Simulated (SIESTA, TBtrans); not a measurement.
# 9 atomic layers of AlAs(001), As-terminated, between Au(100) leads (relaxed at zero bias, lead layers held): electron transport

Aim: how much does the transmission of 9 atomic layers of AlAs(001), As-terminated, between Au(100) leads (relaxed at zero bias, lead layers held) hang on the level of theory, and what does each level cost? The current runs along the third cell vector; the first and last atoms are layers of the leads.

Main program and level: SIESTA 5.4.2 and TBtrans 5.4.2; PBE, numerical atomic orbitals (DZP), PseudoDojo norm-conserving files converted to PSML; other levels are named step by step, in the first sound run; inputs show where later runs differ.

**1. The starting structure**

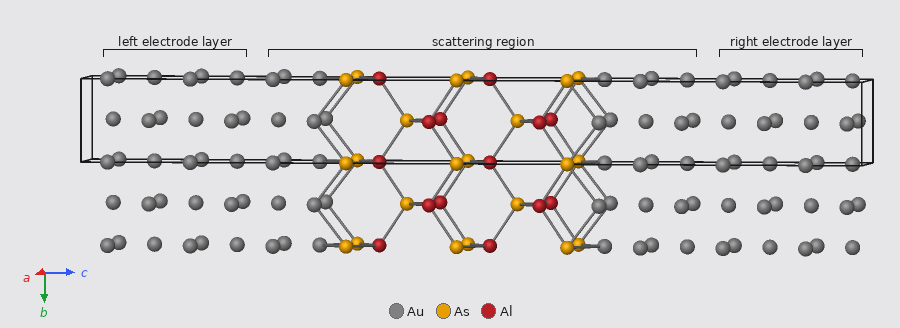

The starting structure, seen from the side, with the c axis across the page (gold grey, arsenic orange, aluminium red). 1×2×1 cells are drawn. Some periodic images of atoms are drawn too.

The cell holds 35 atoms: 26 Au, 5 As and 4 Al. Its edges and angles: a = 4.170 Å, b = 4.170 Å, c = 39.385 Å, α = 90.0°, β = 90.0°, γ = 90.0°. Regions: left electrode layer, 8 atoms (8 Au); scattering region, 19 atoms (10 Au, 5 As and 4 Al); right electrode layer, 8 atoms (8 Au). The structure's axis is c.

**2. Relaxing the channel**

The cell was put together by a script, and a conductance hangs on how the channel binds, so the channel relaxes first, in a cell of fixed length. The input lists the atoms that are held; the electrode layers are among them, since they must match the electrode run.

RELAX.fdf reads:

```
SystemLabel RELAX
NumberOfAtoms 35
NumberOfSpecies 3
%block ChemicalSpeciesLabel
  1 79 Au
  2 33 As
  3 13 Al
%endblock ChemicalSpeciesLabel
LatticeConstant 1.0 Ang
%block LatticeVectors
  4.170000 0.000000 0.000000
  0.000000 4.170000 0.000000
  0.000000 0.000000 39.384954
%endblock LatticeVectors
AtomicCoordinatesFormat Ang
%block AtomicCoordinatesAndAtomicSpecies
  0.000000 0.000000 1.042500 1
  2.085000 2.085000 1.042500 1
  2.085000 0.000000 3.127500 1
  0.000000 2.085000 3.127500 1
  0.000000 0.000000 5.212500 1
  2.085000 2.085000 5.212500 1
  2.085000 0.000000 7.297500 1
  0.000000 2.085000 7.297500 1
  0.000000 0.000000 9.382500 1
  2.085000 2.085000 9.382500 1
  2.085000 0.000000 11.467500 1
  0.000000 2.085000 11.467500 1
  0.000000 0.000000 13.070521 2
  2.085000 0.000000 14.465385 3
  2.085000 2.085000 15.860249 2
  0.000000 2.085000 17.255113 3
  0.000000 0.000000 18.649977 2
  2.085000 0.000000 20.044841 3
  2.085000 2.085000 21.439705 2
  0.000000 2.085000 22.834569 3
  0.000000 0.000000 24.229434 2
  2.085000 0.000000 25.832454 1
  0.000000 2.085000 25.832454 1
  0.000000 0.000000 27.917454 1
  2.085000 2.085000 27.917454 1
  2.085000 0.000000 30.002454 1
  0.000000 2.085000 30.002454 1
  0.000000 0.000000 32.087454 1
  2.085000 2.085000 32.087454 1
  2.085000 0.000000 34.172454 1
  0.000000 2.085000 34.172454 1
  0.000000 0.000000 36.257454 1
  2.085000 2.085000 36.257454 1
  2.085000 0.000000 38.342454 1
  0.000000 2.085000 38.342454 1
%endblock AtomicCoordinatesAndAtomicSpecies
XC.Functional GGA
XC.Authors PBE
PAO.BasisSize DZP
PAO.EnergyShift 0.01 Ry
PAO.SplitNorm 0.15
Mesh.Cutoff 200 Ry
ElectronicTemperature 1200 K
Spin non-polarized
MaxSCFIterations 100
SCF.MustConverge false
SCF.DM.Tolerance 0.001
SCF.H.Tolerance 0.01 eV
SCF.Mixer.Method Pulay
SCF.Mixer.Weight 0.1
SCF.Mixer.History 8
WriteMullikenPop 1
%block kgrid.MonkhorstPack
  3 0 0 0.0
  0 3 0 0.0
  0 0 1 0.0
%endblock kgrid.MonkhorstPack
MD.TypeOfRun Broyden
MD.Steps 14
MD.MaxForceTol 0.1 eV/Ang
MD.MaxDispl 0.15 Ang
Geometry.Must.Converge false
WriteForces true
WriteMDXmol true
%block Geometry.Constraints
  atom [1 -- 8]
  atom [28 -- 35]
%endblock Geometry.Constraints
```

Command:

```console
$ OMP_NUM_THREADS=1 mpirun -n 4 siesta RELAX.fdf > relax.out
```

What it wrote:

```text
[set-up: chosen lines alone; mixer, timer, moment and ruler lines and repeats of a warning are left out throughout]
                           *  WELCOME TO SIESTA  *
reinit: Reading from file RELAX.fdf
reinit: System Label: RELAX
Semicore shell(s) with  8 electrons included in the valence for Au
Semicore shell(s) with 10 electrons included in the valence for As
%block PAO.Basis                 # Define Basis set
# WARNING: This information might be incomplete!
Au                    5                    # Species label, number of l-shells
 n=5   0   1                         # n, l, Nzeta
   2.437
   1.000
 n=6   0   2                         # n, l, Nzeta
   6.130      4.444
   1.000      1.000
 n=5   1   1                         # n, l, Nzeta
   2.867
   1.000
 n=6   1   1                         # n, l, Nzeta
   6.130
   1.000
 n=5   2   2                         # n, l, Nzeta
   4.668      3.122
   1.000      1.000
As                    4                    # Species label, number of l-shells
 n=4   0   2                         # n, l, Nzeta
   4.878      3.442
   1.000      1.000
 n=4   1   2                         # n, l, Nzeta
   6.330      4.543
   1.000      1.000
 n=3   2   1                         # n, l, Nzeta
   2.547
   1.000
 n=4   2   1                         # n, l, Nzeta
   6.330
   1.000
Al                    2                    # Species label, number of l-shells
 n=3   0   2                         # n, l, Nzeta
   6.130      4.449
   1.000      1.000
 n=3   1   2 P   1                   # n, l, Nzeta, Polarization, NzetaPol
   7.969      5.883
   1.000      1.000
%endblock PAO.Basis
siesta: System type = bulk
initatomlists: Number of atoms, orbitals, and projectors:     35   636   812
redata: Spin configuration                          = none
redata: Mesh Cutoff                                 =   200.0000 Ry
redata: Max. number of SCF Iter                     =      100
Total number of electrons:   581.000000
siesta: k-grid: Number of k-points = 5
  [ 1 -- 8 ]
  [ 28 -- 35 ]
                        Begin Broyden opt. move =      0
Attempting to read DM from file... Failed...
InitMesh: MESH = 36 x 36 x 360 = 466560
InitMesh: Mesh cutoff (required, used) =   200.000   205.985 Ry
[...]
iscf     Eharris(eV)        E_KS(eV)     FreeEng(eV)     dDmax    Ef(eV) dHmax(eV)
   scf:    1  -111319.592818  -116765.267470  -116766.280477  1.681808 -0.162901355.521116
   scf:    2   476058.870195    66715.501591    66715.253749 27.047286 -3.748491**********
   scf:    3  -115669.806049  -115713.664500  -115714.707646 27.487624 -0.665543296.108456
   scf:    4  -119395.227274  -119358.258536  -119358.811845  8.623518 -1.415761 64.188321
   scf:    5  -119488.139812  -119447.207992  -119447.819688  0.541918 -1.524581 29.817554
   scf:    6  -119377.890813  -119437.873780  -119438.390394  0.277980 -1.587540 44.485561
   scf:    7  -119478.669993  -119479.430637  -119479.962676  0.167668 -1.611517  9.851077
   scf:    8  -119497.164388  -119491.646981  -119492.167251  0.231436 -1.766479  8.354390
   scf:    9  -119491.433199  -119492.699902  -119493.207048  0.160016 -1.936864 10.813541
   scf:   10  -119495.204439  -119494.337013  -119494.835239  0.057765 -1.985539  8.043815
   scf:   11  -119495.968422  -119495.525572  -119496.011959  0.029396 -2.053393  1.998255
   scf:   12  -119495.624655  -119495.592046  -119496.079071  0.009728 -2.078340  0.802806
[... 71 or more further cycles, with the geometry moves between them ...]
   scf:    9  -119495.976289  -119495.976269  -119496.461895  0.000260 -2.173126  0.008096
SCF Convergence by DM+H criterion
max |DM_out - DM_in|         :     0.0002603205
max |H_out - H_in|      (eV) :     0.0080962913
SCF cycle converged after 9 iterations
[...]
siesta: E_KS(eV) =          -119495.9763
[...]
Max    0.107578    constrained
[...]
Begin Broyden opt. move =      6
[...]
InitMesh: MESH = 36 x 36 x 360 = 466560
InitMesh: Mesh cutoff (required, used) =   200.000   205.985 Ry
[...]
iscf     Eharris(eV)        E_KS(eV)     FreeEng(eV)     dDmax    Ef(eV) dHmax(eV)
   scf:    1  -119491.322669  -119494.474206  -119494.967393  0.066115 -2.167743  8.416491
   scf:    2   -17449.907325   -85538.958461   -85539.775775 14.887822 -0.521646**********
   scf:    3  -119530.093343  -119477.646912  -119478.102773 14.776809 -2.195865 29.320575
   scf:    4  -119494.859695  -119495.299417  -119495.781542  0.135473 -2.166297  4.729971
   scf:    5  -119495.977557  -119495.941559  -119496.424297  0.039155 -2.172296  1.363487
   scf:    6  -119495.962155  -119495.972511  -119496.455647  0.012685 -2.174077  0.723384
   scf:    7  -119495.983892  -119495.982748  -119496.466085  0.004721 -2.173149  0.232237
   scf:    8  -119495.983861  -119495.984109  -119496.467256  0.002474 -2.173449  0.083829
   scf:    9  -119495.984533  -119495.984449  -119496.467554  0.001006 -2.173481  0.032108
   scf:   10  -119495.984240  -119495.984366  -119496.467605  0.000435 -2.173475  0.022976
   scf:   11  -119495.984346  -119495.984362  -119496.467637  0.000205 -2.173508  0.009093
SCF Convergence by DM+H criterion
max |DM_out - DM_in|         :     0.0002051849
max |H_out - H_in|      (eV) :     0.0090928076
SCF cycle converged after 11 iterations
[...]
siesta: E_KS(eV) =          -119495.9844
[...]
Max    0.083055    constrained
[...]
outcoor: Relaxed atomic coordinates (Ang):
[...]
siesta: Final energy (eV):
siesta:  Band Struct. =  -18805.857339
siesta:       Kinetic =   40524.787500
siesta:       Hartree =  188539.476742
siesta:         Edftu =       0.000000
siesta:       Eso     =       0.000000
siesta:    Ext. field =       0.000000
siesta:         Exch. =  -20516.830072
siesta:         Corr. =   -1252.998449
siesta:     Bulk bias =       0.000000
siesta:   Exch.-corr. =  -21769.828521
siesta:  Ion-electron = -420890.526850
siesta:       Ion-ion =   94100.106767
siesta:       Ekinion =       0.000000
siesta: D3 dispersion =       0.000000
siesta:         Total = -119495.984362
siesta:         Fermi =      -2.173508
[...]
WARNING: BASIS_ENTHALPY and BASIS_HARRIS_ENTHALPY files are deprecated. They will be removed in future releases.
[...]
Job completed
Job completed
```

Wall time 4.9 min (4 MPI ranks of Arm Neoverse V1, shared host); peak memory 1 GiB.

Step by step:

```csv
step,energy less that of the first step (eV)
1,0.0000
2,-0.0990
3,-0.2626
4,-0.3220
5,-0.3532
6,-0.3639
```

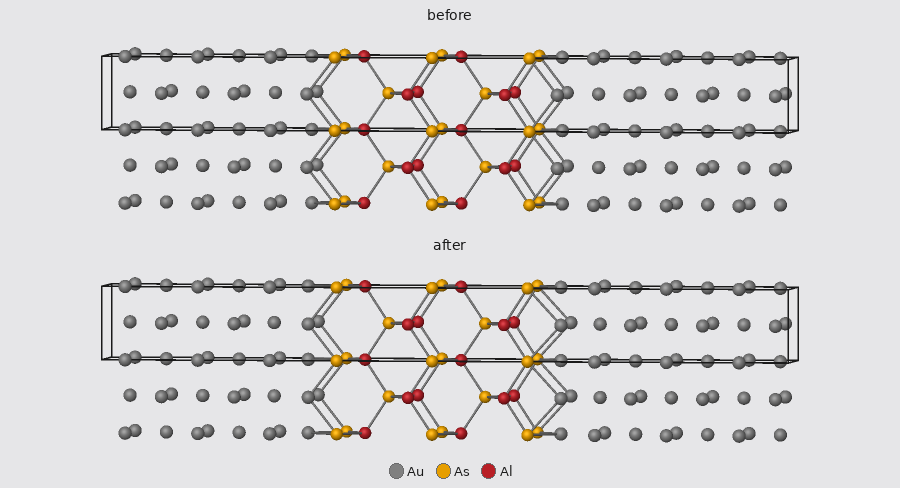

Before and after, at one scale.

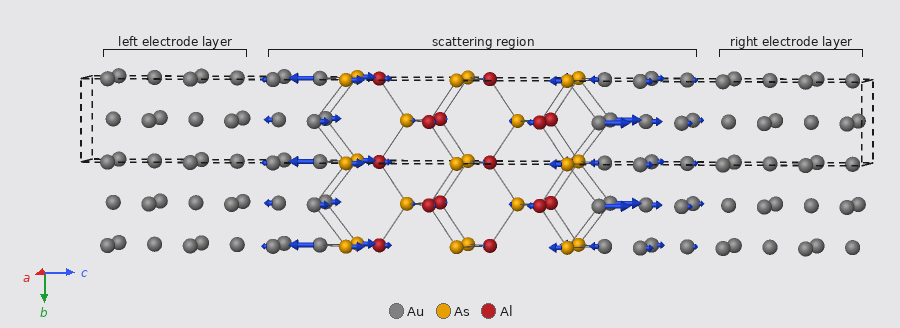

Displacements in the relaxation, exaggerated; the longest in the cell stands for 0.21 Å. 1×2×1 cells are drawn. Some periodic images of atoms are drawn too.

The atoms that moved most (Å):

```csv
atom,dx,dy,dz,length
Au23,0.000,0.000,0.206,0.206
Au11,0.000,0.000,-0.204,0.204
As13,0.000,0.000,0.106,0.106
As21,0.000,0.000,-0.106,0.106
Au25,0.000,0.000,0.087,0.087
Au12,0.000,0.000,0.079,0.079
Au22,0.000,0.000,-0.077,0.077
Au10,0.000,0.000,-0.071,0.071
```

Final coordinates:

```cif
data_structure
_symmetry_space_group_name_H-M 'P 1'
_symmetry_Int_Tables_number 1
_cell_length_a 4.1700
_cell_length_b 4.1700
_cell_length_c 39.3850
_cell_angle_alpha 90.000
_cell_angle_beta 90.000
_cell_angle_gamma 90.000
_cell_volume 684.86
loop_
_atom_site_label
_atom_site_type_symbol
_atom_site_fract_x
_atom_site_fract_y
_atom_site_fract_z
_atom_site_occupancy
Au1 Au 0.00000 0.00000 0.02647 1
Au2 Au 0.50000 0.50000 0.02647 1
Au3 Au 0.50000 0.00000 0.07941 1
Au4 Au 0.00000 0.50000 0.07941 1
Au5 Au 0.00000 0.00000 0.13235 1
Au6 Au 0.50000 0.50000 0.13235 1
Au7 Au 0.50000 0.00000 0.18529 1
Au8 Au 0.00000 0.50000 0.18529 1
Au9 Au 0.00000 0.00000 0.23705 1
Au10 Au 0.50000 0.50000 0.23643 1
Au11 Au 0.50000 0.00000 0.28598 1
Au12 Au 0.00000 0.50000 0.29318 1
As13 As 0.00000 0.00000 0.33457 1
Al14 Al 0.50000 0.00000 0.36872 1
As15 As 0.50000 0.50000 0.40334 1
Al16 Al 0.00000 0.50000 0.43845 1
As17 As 0.00000 0.00000 0.47352 1
Al18 Al 0.50000 0.00000 0.50859 1
As19 As 0.50000 0.50000 0.54373 1
Al20 Al 0.00000 0.50000 0.57834 1
As21 As 0.00000 0.00000 0.61250 1
Au22 Au 0.50000 0.00000 0.65394 1
Au23 Au 0.00000 0.50000 0.66112 1
Au24 Au 0.00000 0.00000 0.71033 1
Au25 Au 0.50000 0.50000 0.71103 1
Au26 Au 0.50000 0.00000 0.76276 1
Au27 Au 0.00000 0.50000 0.76282 1
Au28 Au 0.00000 0.00000 0.81471 1
Au29 Au 0.50000 0.50000 0.81471 1
Au30 Au 0.50000 0.00000 0.86765 1
Au31 Au 0.00000 0.50000 0.86765 1
Au32 Au 0.00000 0.00000 0.92059 1
Au33 Au 0.50000 0.50000 0.92059 1
Au34 Au 0.50000 0.00000 0.97353 1
Au35 Au 0.00000 0.50000 0.97353 1
```

This step gave:

```
free energy                            : -119496.4676 eV
Fermi energy                           : -2.174 eV
orbitals                               : 636
largest force component on a free atom : 0.08306 eV/Å
geometry steps                         : 7
```

The path lists 6 of the run's 7 geometries; the energy of the last one is missing from the table. From the first geometry to the last the energy changes by -0.372 eV.

**3. The electrode**

This step: PBE, numerical atomic orbitals (DZP), PseudoDojo norm-conserving files converted to PSML; periodic bulk run (SIESTA 5.4.2).

System of this step: principal layer of the lead. The cell holds 8 atoms: 8 Au. Its edges and angles: a = 4.170 Å, b = 4.170 Å, c = 8.340 Å, α = 90.0°, β = 90.0°, γ = 90.0°. The structure's axis is c.

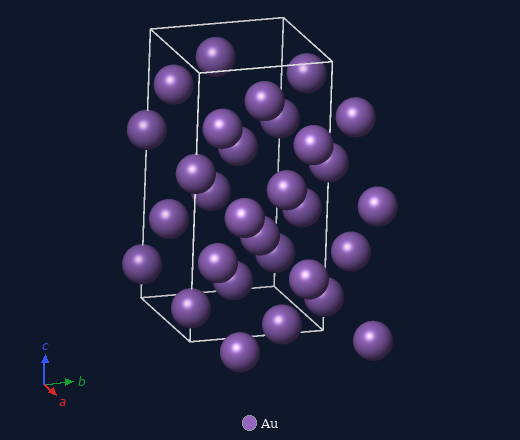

The cell of this step (gold purple). 2×1×1 cells are drawn. Some periodic images of atoms are drawn too.

First the electrode alone: a periodic run of one principal layer, saved for the self-energies. Its Fermi level is the reference for all that follows.

ELEC.fdf reads:

```
SystemLabel ELEC
NumberOfAtoms 8
NumberOfSpecies 3
%block ChemicalSpeciesLabel
  1 79 Au
  2 33 As
  3 13 Al
%endblock ChemicalSpeciesLabel
LatticeConstant 1.0 Ang
%block LatticeVectors
  4.170000 0.000000 0.000000
  0.000000 4.170000 0.000000
  0.000000 0.000000 8.340000
%endblock LatticeVectors
AtomicCoordinatesFormat Ang
%block AtomicCoordinatesAndAtomicSpecies
  0.000000 0.000000 1.042500 1
  2.085000 2.085000 1.042500 1
  2.085000 0.000000 3.127500 1
  0.000000 2.085000 3.127500 1
  0.000000 0.000000 5.212500 1
  2.085000 2.085000 5.212500 1
  2.085000 0.000000 7.297500 1
  0.000000 2.085000 7.297500 1
%endblock AtomicCoordinatesAndAtomicSpecies
XC.Functional GGA
XC.Authors PBE
PAO.BasisSize DZP
PAO.EnergyShift 0.01 Ry
PAO.SplitNorm 0.15
Mesh.Cutoff 300 Ry
ElectronicTemperature 300 K
Spin non-polarized
MaxSCFIterations 200
SCF.MustConverge true
SCF.DM.Tolerance 0.0001
SCF.H.Tolerance 0.001 eV
SCF.Mixer.Method Pulay
SCF.Mixer.Weight 0.05
SCF.Mixer.History 10
WriteMullikenPop 1
%block kgrid.MonkhorstPack
  6 0 0 0.0
  0 6 0 0.0
  0 0 12 0.0
%endblock kgrid.MonkhorstPack
Diag.ParallelOverK true
TS.HS.Save true
TS.DE.Save true
```

Command:

```console
$ OMP_NUM_THREADS=1 mpirun -n 4 siesta ELEC.fdf > periodic.lead.out
```

What it wrote:

```text
[set-up: chosen lines alone; mixer, timer, moment and ruler lines and repeats of a warning are left out throughout]
                           *  WELCOME TO SIESTA  *
reinit: Reading from file ELEC.fdf
reinit: System Label: ELEC
Semicore shell(s) with  8 electrons included in the valence for Au
Semicore shell(s) with 10 electrons included in the valence for As
%block PAO.Basis                 # Define Basis set
# WARNING: This information might be incomplete!
Au                    5                    # Species label, number of l-shells
 n=5   0   1                         # n, l, Nzeta
   2.437
   1.000
 n=6   0   2                         # n, l, Nzeta
   6.130      4.444
   1.000      1.000
 n=5   1   1                         # n, l, Nzeta
   2.867
   1.000
 n=6   1   1                         # n, l, Nzeta
   6.130
   1.000
 n=5   2   2                         # n, l, Nzeta
   4.668      3.122
   1.000      1.000
As                    4                    # Species label, number of l-shells
 n=4   0   2                         # n, l, Nzeta
   4.878      3.442
   1.000      1.000
 n=4   1   2                         # n, l, Nzeta
   6.330      4.543
   1.000      1.000
 n=3   2   1                         # n, l, Nzeta
   2.547
   1.000
 n=4   2   1                         # n, l, Nzeta
   6.330
   1.000
Al                    2                    # Species label, number of l-shells
 n=3   0   2                         # n, l, Nzeta
   6.130      4.449
   1.000      1.000
 n=3   1   2 P   1                   # n, l, Nzeta, Polarization, NzetaPol
   7.969      5.883
   1.000      1.000
%endblock PAO.Basis
siesta: System type = bulk
initatomlists: Number of atoms, orbitals, and projectors:      8   152   200
redata: Spin configuration                          = none
redata: Mesh Cutoff                                 =   300.0000 Ry
redata: Max. number of SCF Iter                     =      200
Total number of electrons:   152.000000
siesta: k-grid: Number of k-points = 240
Attempting to read DM from file... Failed...
InitMesh: MESH = 48 x 48 x 90 = 207360
InitMesh: Mesh cutoff (required, used) =   300.000   321.851 Ry
[...]
iscf     Eharris(eV)        E_KS(eV)     FreeEng(eV)     dDmax    Ef(eV) dHmax(eV)
   scf:    1   -32185.910798   -32225.055074   -32225.065596  1.796731  0.693016 11.990292
   scf:    2   -32236.641173   -32230.953244   -32230.963551  0.103014  0.419524 10.613905
   scf:    3   -32260.927681   -32251.847213   -32251.854933  0.662901 -1.443272  0.136670
   scf:    4   -32251.781225   -32251.820534   -32251.828362  0.018868 -1.514937  0.263518
   scf:    5   -32251.868657   -32251.850413   -32251.858054  0.016492 -1.559256  0.049754
   scf:    6   -32251.846700   -32251.849534   -32251.857133  0.007368 -1.545263  0.079564
   scf:    7   -32251.851424   -32251.850924   -32251.858540  0.005021 -1.556453  0.006072
mix: Pulay -- inversion failed, > SVD [rank/size] 4 / 6
   scf:    8   -32251.850933   -32251.850933   -32251.858547  0.000454 -1.555685  0.001430
   scf:    9   -32251.850932   -32251.850932   -32251.858547  0.000003 -1.555665  0.001424
   scf:   10   -32251.850932   -32251.850932   -32251.858547  0.000007 -1.555657  0.001343
   scf:   11   -32251.850933   -32251.850932   -32251.858547  0.000006 -1.555649  0.001265
   scf:   12   -32251.850932   -32251.850932   -32251.858548  0.000097 -1.555519  0.000104
SCF Convergence by DM+H criterion
max |DM_out - DM_in|         :     0.0000974669
max |H_out - H_in|      (eV) :     0.0001039716
SCF cycle converged after 12 iterations
[...]
siesta: E_KS(eV) =           -32251.8509
[...]
Max    0.027535    constrained
[...]
siesta: Final energy (eV):
siesta:  Band Struct. =   -5007.516818
siesta:       Kinetic =    9241.665178
siesta:       Hartree =    5919.500859
siesta:         Edftu =       0.000000
siesta:       Eso     =       0.000000
siesta:    Ext. field =       0.000000
siesta:         Exch. =   -5336.336898
siesta:         Corr. =    -329.981047
siesta:     Bulk bias =       0.000000
siesta:   Exch.-corr. =   -5666.317945
siesta:  Ion-electron =  -22022.385210
siesta:       Ion-ion =  -19724.313815
siesta:       Ekinion =       0.000000
siesta: D3 dispersion =       0.000000
siesta:         Total =  -32251.850932
siesta:         Fermi =      -1.555519
[...]
WARNING: BASIS_ENTHALPY and BASIS_HARRIS_ENTHALPY files are deprecated. They will be removed in future releases.
[...]
Mulliken Atomic Populations:
Atom #   charge [q] valence [e]  Species
     1     0.000000   19.000000  Au
     2     0.000000   19.000000  Au
     3    -0.000000   19.000000  Au
     4     0.000000   19.000000  Au
     5    -0.000000   19.000000  Au
     6     0.000000   19.000000  Au
     7    -0.000000   19.000000  Au
     8    -0.000000   19.000000  Au
--------------------
 Total    -0.000000
[...]
Job completed
Job completed
```

It took 21 s on 4 MPI ranks; peak memory 0.78 GiB.

This step gave:

- free energy: -32251.8585 eV
- Fermi energy: -1.556 eV
- orbitals: 152
- largest coupling past the next principal layer: 0 eV

SIESTA lists orbital radii in bohr. The longest on the lead's atoms, 6.13 bohr, is 3.24 Å, so two such orbitals overlap up to 6.49 Å; the nearest atoms of layers two apart are 10.63 Å apart. The projectors of the pseudopotentials let the Hamiltonian reach a little farther than the overlap.

A principal layer may touch only the next one. The stored Hamiltonian has no element past the next layer.

(Continued in part 2 of 3.)

[Logs are printed without paths, hosts, clocks, repeated set-up lines and the standing remarks that a program may print on its own settings, such as how far it seeks lower states.]

[Hosts, paths, dates, database ids (printed as entryN), source tags and the programs' standing remarks are cut or masked in the printed files.]

[The hand estimate by Mott's formula is printed only where it lies within 25 % of the full integral.]
